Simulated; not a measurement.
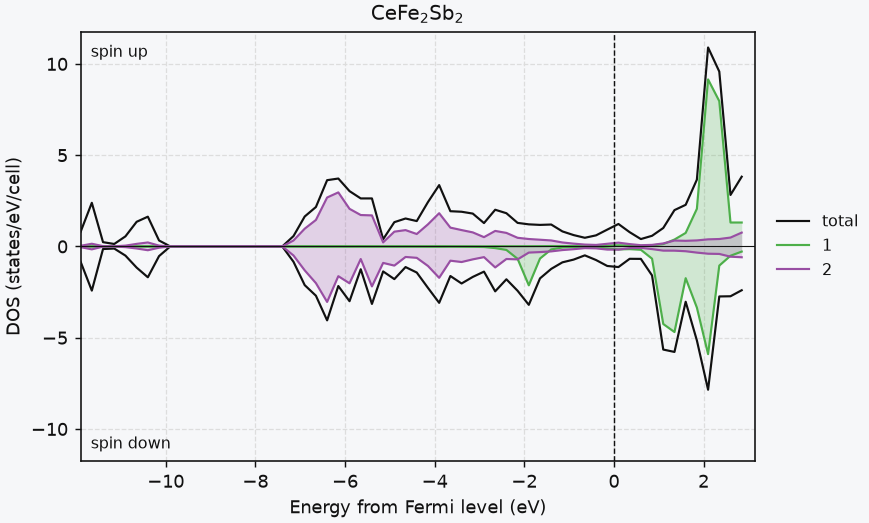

Density of states. Energies are counted from the Fermi level. The partial curves are projected on Löwdin-orthogonalised atomic shells. Spin-down states are drawn negative.

System: CeFe2Sb2, space group P1, 5 atoms in the cell.

DFT with r2SCAN, PAW plane waves, Ueff = 2.21 eV on Ce f; Ueff = 5.1 eV on Fe d, spin-polarised, 5×5×3 k mesh, 500 eV cutoff, Fermi-Dirac smearing of 0.1 eV.

**Assign each number in the legend. The candidates: Ce 4f, Fe 3d.**

1 is Ce 4f; 2 is Fe 3d.

**What is the density of states at the Fermi level?**

It is a metal. The density of states at the Fermi level is about 2.2 per eV and cell (mean within 0.25 eV), or 0.44 per atom.

The run may have settled in a state above the lowest, so this need not be the ground state. The structure was built from a prototype or by substitution, so it need not be a known phase. Some starting moments didn't survive the run. The cell is at 16 GPa in this functional.

The run behind this (5 atoms in its input) took 2.3 min (wall time) on one thread (processor not recorded). The program was a development build.
